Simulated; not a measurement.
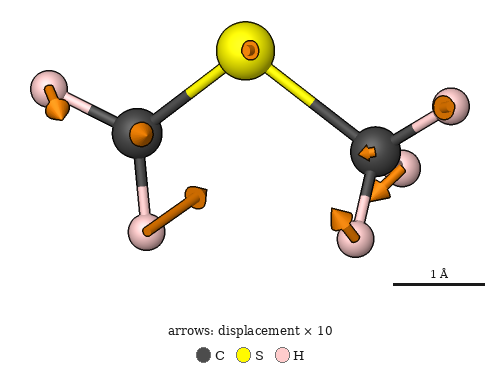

A relaxation of C$_{2}$H$_{5}$S (multiplicity 2). The starting structure is drawn; orange arrows show the displacements, 10 times their true length. The two geometries are superimposed by the best rigid fit.

The picture is a ball-and-stick view, seen at a tilt.

The start comes from PBE-D4/def2-SVP.

Level of theory: UKS PBE0-D4/def2-TZVP. Settings: force threshold 0.005 eV/Å; at most 150 steps.

Describe the change and its energy.

Answer. The atom that moves furthest after the best rigid fit is an H atom (0.12 Å). By element the largest moves are H 0.12 Å, C 0.04 Å, S 0.03 Å. Among the contacts that change: C–S 1.721 → 1.695 Å, C–S 1.818 → 1.794 Å, C–H 1.101 → 1.081 Å. Over 7 geometry steps the energy falls by 0.044 eV. Largest force component: 0.62 eV/Å at the start, 0.004 eV/Å at the end. The forces were under the threshold at step 5 (counted from 0), but the run went on from there. The run took roughly 50 core-seconds on a shared host.
